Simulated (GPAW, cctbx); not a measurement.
# Spherical atoms fitted to a bonded crystal: CrB₂

CrB₂ (space group P6/mmm, No. 191); a = 2.971 Å and c = 3.029 Å. X-ray intensities were simulated from a density by PBE in GPAW (a 550 eV cutoff and 9 × 9 × 8 k-points), with known thermal motion and noise (60,000 counts for the strongest reflection, and 1 % on top), and then refined in cctbx with spherical atoms, as is usual. The goodness of fit tells how far the misfit exceeds the noise, for three ranges of the data; d is the spacing of the reflecting planes.

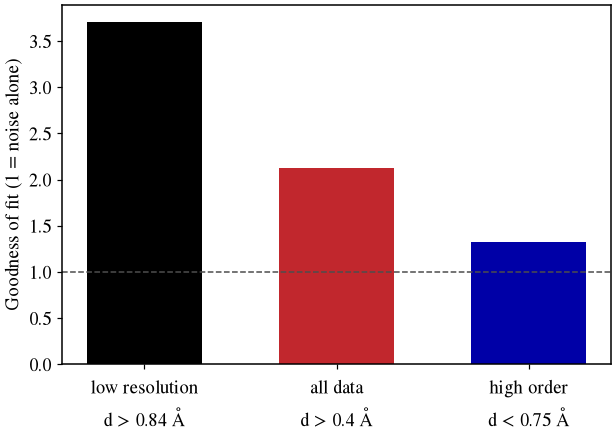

With the low-resolution data alone the goodness of fit is 3.7, with the high-order data 1.3. Electrons moved by bonding scatter mostly to low angles, and spherical atoms can't follow them there. In all three fits the displacement parameters stay within 5 % or three standard uncertainties of the true ones.

| data | unique reflections | goodness of fit | R1 (%) |
| --- | --- | --- | --- |
| low resolution | 16 | 3.71 | 0.71 |
| all data | 104 | 2.12 | 0.51 |
| high order | 83 | 1.32 | 0.37 |

What the underlying runs cost (CrB2), on shared hosts:

| program | run | level | atoms | k-mesh | cutoff | hardware | runs | wall time |
| --- | --- | --- | --- | --- | --- | --- | --- | --- |
| GPAW | SCF and density | PBE, spin-polarised | 3 | 9×9×8 | 550 eV | 4 MPI ranks of Arm Neoverse V1 | 1 | 14 s |
| cctbx | simulated reflections | – | – | – | – | 1 thread of Arm Neoverse V1 | 1 | 0.28 s |
| cctbx | refinement | – | – | – | – | 1 thread of Arm Neoverse V1 | 3 | 0.39 to 0.4 s each |

Each time is that of one step. Some steps read the files of earlier runs, which need not all be listed here.
